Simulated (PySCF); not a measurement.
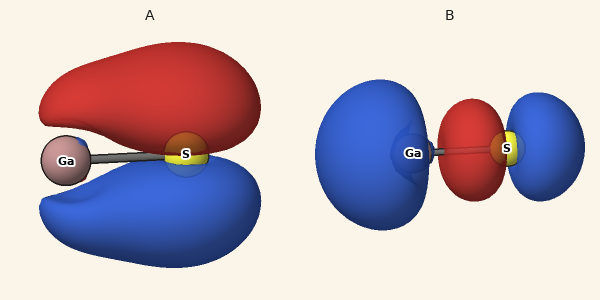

The picture shows: GaS (doublet). Two frontier α-spin orbitals, each drawn at the value that holds 80 % of its norm (red and blue are the two phases), in no order; of a degenerate pair one member is drawn.

Theory: PBE0/6-31G(d,p), non-relativistic, at a bond length of 2.085 Å in PySCF.

### Name the orbitals and rank them from lowest to highest energy.

Orbital B: σ, occupied in this spin, −7.65 eV; shared between the atoms (Ga 60 %, S 40 %).
Orbital A: π, occupied in this spin, −7.30 eV; mainly on S (85 %).
